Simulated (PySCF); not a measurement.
C2H8AlBS2

The calculation's input:

```
{"job": {"kind": "nmr", "xc": "PBE0", "basis": "pcSseg-1"}, "charge": 0, "multiplicity": 1}
B     -2.241175    -0.065080    -0.215633
C     -2.434154     0.254840     1.288237
S     -1.550533     1.673757     0.518191
Al     0.235198     0.295823     0.370221
S      1.854657     0.680827    -1.047715
C      3.111293    -0.340334    -0.185308
H     -3.077092     0.032370    -1.023321
H     -1.255685    -0.778722    -0.471923
H     -1.838366    -0.224418     2.065166
H     -3.382168     0.598733     1.680771
H      0.495215    -0.528330     1.638014
H      3.409213    -1.144076    -0.850575
H      2.709200    -0.751166     0.741151
H      3.963719     0.295301     0.030607
```

Run with:

```sh
OMP_NUM_THREADS=1 python probes_run.py task.json out
```

Geometry: GFN2-xTB.

Theory: PBE0/pcSseg-1, SCF density, gas phase, non-relativistic (PySCF).

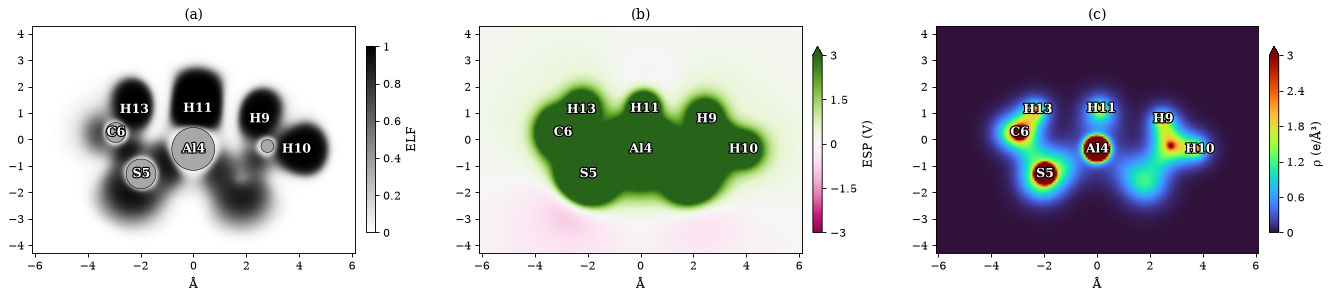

Figure 1. (a) electron localisation function; (b) electrostatic potential; (c) total electron density on the plane of atoms Al4, S5 and C6. Grey discs cover the atomic cores in the ELF map.

What does the map show?

Atoms in the plane: Al, S, C and H.
C–S (1.83 Å): ρ at the midpoint is about 1.2 e/Å³; the ELF peaks at about 0.90 between the atoms (a shared electron pair).
Al–S (2.19 Å): ρ is about 0.7 e/Å³ halfway; the ELF peaks at about 0.90 in the valence shell of S, 1.0 Å from its nucleus, and is about 0.90 at the midpoint.
C–H (1.09 Å): the density is about 2 e/Å³ at the midpoint; the ELF climbs to about 1 towards the hydrogen, as it does in any bond to H (a covalent bond by its length).
The ELF also peaks beside S5, away from the bonds: lone-pair regions.
In this plane, outside the dense part of the molecule, the potential is most negative (−0.9 V) near S5.

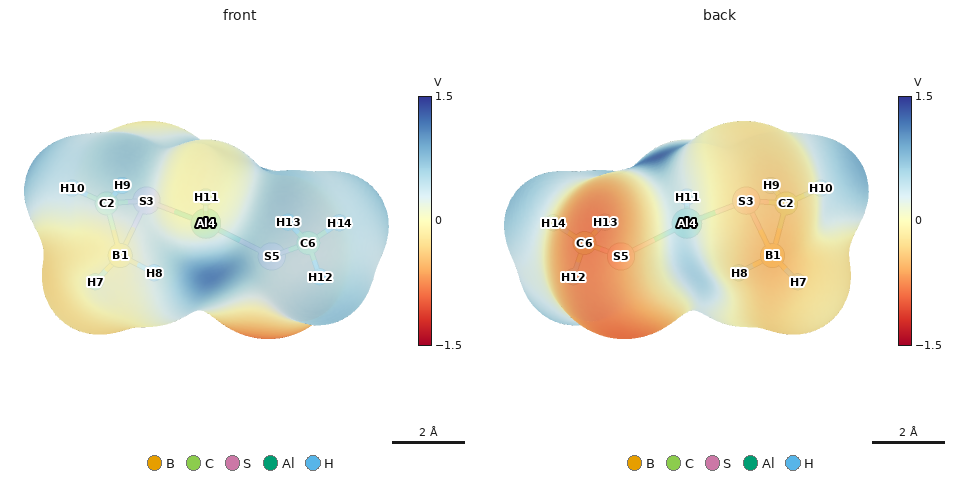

Figure 2. The molecular electrostatic potential painted on the density surface at 0.001 e/bohr³, seen from the front and from behind; the colour scale runs from red (negative) to blue (positive).

Which sites attract a positive test charge, and which a negative one?

A positive charge is drawn to the negative regions and a negative charge to the positive ones. The most negative region (about −0.8 V) lies over S5, the most positive (about +1.2 V) over Al4.

How polar is the molecule by this calculation?

Its dipole moment is 2.28 D.

The PBE0/pcSseg-1 NMR shielding run behind this (14 atoms in its input) took 29 s of wall time on one thread of Arm Neoverse V2, with a peak memory of 0.74 GiB. The host was shared, so the time is rough.
